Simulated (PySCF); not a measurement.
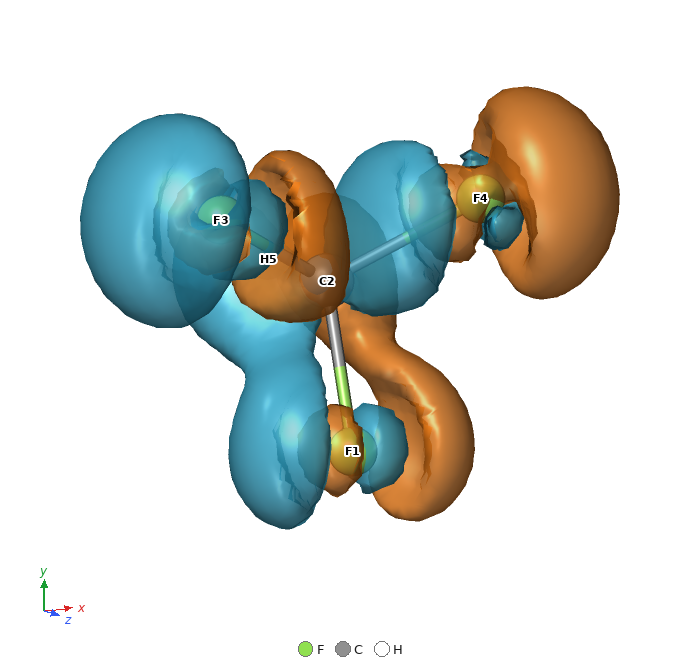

*CHF3, SMILES `FC(F)F`. Change of the electron density in a uniform field of 0.21 V/Å, surfaces at ±0.0015 e/Å³ (light blue: gain, orange: loss).*

Computed with PySCF, ωB97X/def2-TZVP, geometry: GFN2-xTB. No frequency check shows the geometry to be a minimum. A basis without diffuse functions makes polarisabilities too small.

Coordinates in Å:

```
F1       0.0107   -1.2435    0.1283
C2      -0.0001   -0.0000   -0.3371
F3      -1.0822    0.6125    0.1283
F4       1.0716    0.6310    0.1282
H5      -0.0008    0.0000   -1.4409
```

**Along which Cartesian direction does the field point?**

Along +x: electrons gather on the −x side, against the field.

**What dipole is induced, and what polarisability does it imply?**

The induced dipole is 0.17 D (along the field); α along this axis, from the fields in both directions, is 16 bohr³ (2.4 Å³).

**Which atoms gain and lose the most charge?**

Electrons gather most on F3 (Hirshfeld charge changes by −0.007 e) and leave F4 most (+0.007 e); 0.020 electrons are displaced in all.

Run time: the PySCF run behind this (5 atoms in its input) took 17 s (wall time) on one thread of Intel Xeon Platinum 8375C (Ice Lake). The host was shared, so the time is rough.
